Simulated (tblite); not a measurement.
## C₆H₉NSi: saddle-point search

C₆H₉NSi, SMILES C=CC[Si@@H]1C[C@@H]1C#N, computed with GFN2-xTB saddle search (eigenvector following) and harmonic vibrations, gas phase (tblite 0.8.0).

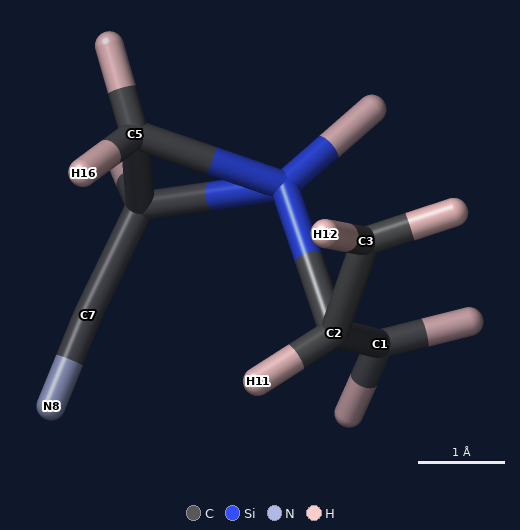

Fig. 1: The input geometry (stick view, seen at a tilt; atoms are numbered from 1 in the order of the input).

The input:
```
{"job": {"xc": "GFN2-xTB", "basis": "xTB", "kind": "saddle"}, "charge": 0, "multiplicity": 1}
C      1.911467     0.101499     0.118345
C      0.997034     0.227017     1.176522
C      0.348727     1.446026     1.438176
Si    -0.089550     0.644084    -0.528209
C     -1.853437    -0.023372    -0.526250
C     -0.852001    -0.945578    -1.301508
C     -0.563954    -2.182072    -0.697951
N     -0.281001    -3.149030    -0.144250
H      2.565098     0.932777    -0.094547
H      2.338331    -0.870090    -0.068748
H      0.601919    -0.678948     1.615342
H     -0.382097     1.483338     2.227425
H      0.905092     2.358156     1.300113
H      0.295590     1.773622    -1.335288
H     -2.619533     0.401454    -1.159358
H     -2.298682    -0.486112     0.347182
H     -1.023001    -1.032770    -2.366998
```

The first line tells a small driver script what to run in tblite; the rest is the geometry in Å.

Run on 1 CPU thread, shared host.

Run as:
```bash
OMP_NUM_THREADS=1 python <driver script> task.json out
```

What the program printed:
```
step      E/eV     max force
  0    -596.00397   0.0738
  1    -596.00714   0.1527
  2    -596.00630   0.1034
  3    -596.01000   0.1744
  4    -596.02487   0.3404
  5    -596.01894   0.2835
  6    -596.03208   0.3856
  7    -596.05032   0.4857
  8    -596.06780   0.5536
  9    -596.08900   0.6116
 10    -596.10581   0.6380
 11    -596.12263   0.6445
 12    -596.13667   0.6442
 13    -596.15127   0.6367
 14    -596.17479   0.6229
 15    -596.20968   0.5965
 16    -596.20327   0.5037
 17    -596.18544   0.4391
 18    -596.15084   0.3974
 19    -596.09604   0.3734
 20    -596.05017   0.3358
 21    -595.97905   0.2323
 22    -595.97421   0.4106
 23    -595.98471   0.1849
 24    -595.99075   0.2383
 25    -595.99883   0.2917
 26    -596.00331   0.1384
 27    -596.00497   0.0578
 28    -596.00572   0.0867
 29    -596.00611   0.0209
 30    -596.00584   0.2899
 31    -596.00626   0.0162
 32    -596.00629   0.0112
 33    -596.00630   0.0010
lowest wavenumbers (cm-1): -390.4 29.5 75.6 167.1 197.3 209.8
```

Trajectory as extended XYZ (Å, eV, eV/Å), 6 of the 12 frames kept, from step=0 to step=33:
```
17
Properties=species:S:1:pos:R:3:forces:R:3 step=0 energy=-596.00397
C     1.9115    0.1015    0.1183    0.0590  -0.0130   0.0120
C     0.9970    0.2270    1.1765    0.0250   0.0010   0.0110
C     0.3487    1.4460    1.4382   -0.0130  -0.0250  -0.0640
Si   -0.0896    0.6441   -0.5282   -0.0600   0.0370   0.0220
C    -1.8534   -0.0234   -0.5262    0.0020   0.0100   0.0030
C    -0.8520   -0.9456   -1.3015    0.0190   0.0030  -0.0020
C    -0.5640   -2.1821   -0.6980   -0.0080   0.0010   0.0020
N    -0.2810   -3.1490   -0.1443   -0.0110  -0.0190  -0.0010
H     2.5651    0.9328   -0.0945    0.0020  -0.0110  -0.0030
H     2.3383   -0.8701   -0.0687   -0.0060   0.0130  -0.0040
H     0.6019   -0.6789    1.6153   -0.0070   0.0070   0.0150
H    -0.3821    1.4833    2.2274   -0.0110  -0.0110   0.0040
H     0.9051    2.3582    1.3001   -0.0010   0.0150  -0.0060
H     0.2956    1.7736   -1.3353   -0.0030  -0.0170   0.0100
H    -2.6195    0.4015   -1.1594    0.0050  -0.0050   0.0000
H    -2.2987   -0.4861    0.3472    0.0110  -0.0060  -0.0080
H    -1.0230   -1.0328   -2.3670   -0.0030   0.0200   0.0080
17
Properties=species:S:1:pos:R:3:forces:R:3 step=6 energy=-596.03208
C     1.9552    0.1154    0.1428    0.2060  -0.0540   0.2050
C     1.0311    0.2293    1.1741    0.0890  -0.0710  -0.0500
C     0.3301    1.4429    1.4081   -0.1090  -0.0040  -0.2220
Si   -0.1123    0.6583   -0.4977   -0.2600   0.2270   0.1720
C    -1.8580   -0.0259   -0.5283   -0.0790  -0.0260  -0.0090
C    -0.8453   -0.9475   -1.2906    0.0250   0.0550   0.0400
C    -0.6021   -2.2017   -0.7013    0.0150   0.0290   0.0160
N    -0.3669   -3.1888   -0.1606    0.0020   0.0220  -0.0150
H     2.5725    0.9622   -0.1053   -0.0030   0.0060  -0.0400
H     2.3800   -0.8492   -0.0664    0.0680  -0.0490   0.0000
H     0.6451   -0.6732    1.6278    0.0280  -0.0250  -0.0190
H    -0.3832    1.4614    2.2185    0.0290  -0.0260  -0.0730
H     0.8771    2.3667    1.2951    0.0170  -0.0300   0.0180
H     0.2998    1.7567   -1.3341    0.0380  -0.0450  -0.0390
H    -2.6163    0.4019   -1.1658   -0.0550  -0.0220  -0.0170
H    -2.3026   -0.4877    0.3440   -0.0430  -0.0180   0.0030
H    -1.0042   -1.0206   -2.3604    0.0310   0.0310   0.0300
17
Properties=species:S:1:pos:R:3:forces:R:3 step=12 energy=-596.13667
C     2.0010    0.1147    0.1840    0.3880  -0.1130   0.3450
C     1.0562    0.2238    1.1646    0.1500  -0.1260  -0.0440
C     0.3149    1.4506    1.3710   -0.1110  -0.0480  -0.2860
Si   -0.1757    0.7098   -0.4510   -0.4600   0.4090   0.1900
C    -1.8746   -0.0435   -0.5328   -0.1800  -0.0270  -0.0300
C    -0.8289   -0.9412   -1.2777    0.0120   0.1260   0.0950
C    -0.6084   -2.2053   -0.6950    0.0380   0.0820   0.0500
N    -0.4063   -3.2045   -0.1624    0.0200   0.0740  -0.0400
H     2.5698    0.9738   -0.1244   -0.0050  -0.0120  -0.0620
H     2.3779   -0.8496   -0.0948    0.1960  -0.0760   0.0760
H     0.6555   -0.6702    1.6207    0.0700  -0.0690  -0.0220
H    -0.3675    1.4610    2.2126    0.0420  -0.0670  -0.1380
H     0.8837    2.3704    1.3085    0.0120  -0.0790  -0.0190
H     0.3201    1.7469   -1.3216    0.0190  -0.0750  -0.1430
H    -2.6124    0.3982   -1.1805   -0.1730  -0.0770  -0.0490
H    -2.3264   -0.5120    0.3300   -0.0970  -0.0160   0.0090
H    -0.9787   -1.0228   -2.3510    0.0790   0.0930   0.0690
17
Properties=species:S:1:pos:R:3:forces:R:3 step=21 energy=-595.97905
C     1.8680    0.0251    0.2841    0.0900  -0.0950   0.1130
C     0.9808    0.3512    1.2821    0.0630  -0.0190  -0.0140
C     0.3676    1.6584    1.3389    0.0490  -0.1010  -0.0300
Si   -0.1537    0.6895   -0.4106   -0.1630   0.1480  -0.0740
C    -1.7950   -0.1854   -0.4144   -0.1070   0.0170  -0.0560
C    -0.7877   -0.9295   -1.3620   -0.0640   0.0930   0.0760
C    -0.5527   -2.2722   -0.9948    0.0460   0.0520   0.0710
N    -0.3688   -3.3532   -0.6445    0.0580   0.1790  -0.0410
H     2.5051    0.7777   -0.1486    0.0060  -0.0740   0.0300
H     2.1289   -1.0016    0.0993    0.1740   0.0200   0.1510
H     0.5268   -0.4384    1.8649    0.0590  -0.0370  -0.0460
H    -0.2879    1.8324    2.1841    0.0060  -0.0720  -0.1170
H     1.0254    2.5044    1.1720   -0.0380  -0.1060  -0.0700
H     0.3377    1.7041   -1.3176   -0.0670  -0.0550  -0.0860
H    -2.6136    0.2941   -0.9275   -0.1330  -0.1020  -0.0150
H    -2.1439   -0.7871    0.4150   -0.0380   0.0580   0.0060
H    -1.0371   -0.8694   -2.4202    0.0580   0.0950   0.1020
17
Properties=species:S:1:pos:R:3:forces:R:3 step=27 energy=-596.00497
C     1.8511    0.0162    0.2165   -0.0060   0.0110   0.0070
C     0.9627    0.3126    1.2558    0.0000   0.0030  -0.0070
C     0.3845    1.5942    1.3856    0.0070  -0.0180   0.0060
Si   -0.1079    0.6372   -0.4826    0.0000  -0.0020  -0.0030
C    -1.8258   -0.1188   -0.4393    0.0040  -0.0090  -0.0040
C    -0.8446   -0.9241   -1.3586   -0.0080  -0.0110   0.0070
C    -0.5209   -2.2200   -0.9177    0.0060  -0.0270   0.0080
N    -0.2138   -3.2482   -0.5038   -0.0150   0.0540  -0.0140
H     2.5486    0.7720   -0.1071   -0.0140  -0.0140   0.0080
H     2.1904   -0.9994    0.1016   -0.0030   0.0130   0.0020
H     0.5156   -0.5131    1.7934    0.0090   0.0140  -0.0100
H    -0.3170    1.7510    2.1889    0.0100  -0.0050  -0.0110
H     1.0050    2.4501    1.1707   -0.0070  -0.0090   0.0030
H     0.2904    1.7298   -1.3345    0.0000   0.0000   0.0000
H    -2.6511    0.3301   -0.9732    0.0090  -0.0070   0.0050
H    -2.1851   -0.6734    0.4199    0.0050   0.0090  -0.0150
H    -1.0821   -0.8961   -2.4155    0.0030  -0.0010   0.0170
17
Properties=species:S:1:pos:R:3:forces:R:3 step=33 energy=-596.00630
C     1.8892    0.0642    0.1633    0.0000   0.0000   0.0000
C     0.9888    0.2750    1.2184    0.0000   0.0000   0.0000
C     0.3697    1.5226    1.4147    0.0000   0.0000   0.0000
Si   -0.0932    0.6323   -0.5049    0.0000   0.0000   0.0000
C    -1.8387   -0.0690   -0.4805    0.0000   0.0000   0.0000
C    -0.8494   -0.9384   -1.3297    0.0000   0.0000   0.0000
C    -0.5606   -2.2131   -0.8115    0.0000  -0.0010   0.0000
N    -0.2846   -3.2200   -0.3300    0.0000   0.0010   0.0000
H     2.5648    0.8601   -0.1061    0.0000   0.0000   0.0000
H     2.2768   -0.9296    0.0154    0.0000   0.0000   0.0000
H     0.5722   -0.5927    1.7117    0.0000   0.0000   0.0000
H    -0.3489    1.6157    2.2114    0.0000   0.0000   0.0000
H     0.9484    2.4132    1.2307    0.0000   0.0000   0.0000
H     0.2918    1.7464   -1.3331    0.0000   0.0000   0.0000
H    -2.6348    0.3711   -1.0635    0.0000   0.0000   0.0000
H    -2.2410   -0.5789    0.3869    0.0000   0.0000   0.0000
H    -1.0506   -0.9589   -2.3933    0.0000   0.0000   0.0000
```

Key numbers:

- outcome: converged
- total energy: −596.0063 eV
- point group: C1
- wall time: 10 s
- peak memory: 0.2 GiB

Hardware: one thread of Arm Neoverse V1. The machine was shared with other jobs.
